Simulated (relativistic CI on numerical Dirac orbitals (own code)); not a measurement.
**Pd⁴⁺: relativistic CI calculation**

System: Pd⁴⁺.
Method: Dirac-Coulomb-Breit CI, KLI orbitals optimised for each configuration, model QED (radiative potential, 1s self-energy scaled to tabulated hydrogen-like ionisation energies), valence Slater integrals scaled by 0.8, multiplet model of photoemission in the sudden approximation in a parametric crystal field (relativistic CI on numerical Dirac orbitals, in-house).

**Input**
```
atom Pd  Z=46  charge=4  electrons=42
nucleus A=106  rms_radius_fm=4.5318
hamiltonian dirac-coulomb  breit=on  qed=on  c_scale=1
orbitals kli  potential=per-configuration
slater_scale 0.8
correlation none
mixing on
configurations
  [Kr] 4d6
  [Kr] 4d5
end
photoemission 4d valence T=300 lorentz=0.3 gauss=0.5
crystal_field Td 10Dq=-15000
```

Hardware: 1 CPU thread, shared host.

The program writes its results to a structured record and prints no log; tables and figures of this report are taken from that record.

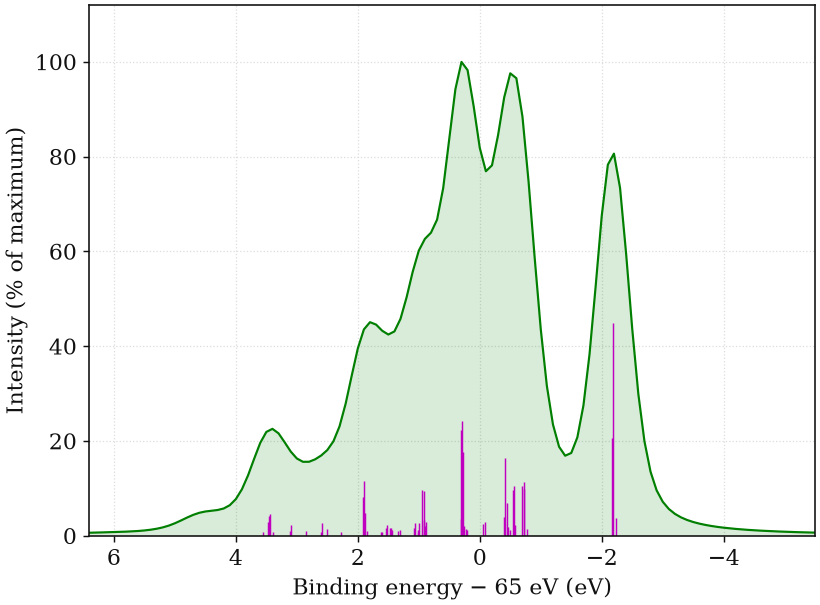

**Figure 1.** 4d valence photoemission of Pd V (Pd⁴⁺), [Kr] 4d⁶, in a field of Td symmetry with 10Dq = −15,000 cm⁻¹. Sticks are the strongest transitions, on a scale of their own. Multiplet model: relativistic Dirac–Coulomb–Breit theory, one configuration a step, Slater integrals scaled by 0.8, 300 K, Voigt broadening (Lorentzian 0.3 eV, Gaussian 0.5 eV full widths), computed with a radial Dirac CI code. The main maxima lie at 62.8 eV (81), 64.5 eV (98), 65.3 eV (100), 66.8 eV (45) and 68.4 eV (23), heights in % of the largest; the centroid is at 65.1 eV. The ground state has S = 1.91.

**Results in brief**

- outcome: converged

**Remarks**

To bear in mind: free-ion energies without screening by ligands, so binding energies differ from solids by tens of eV.
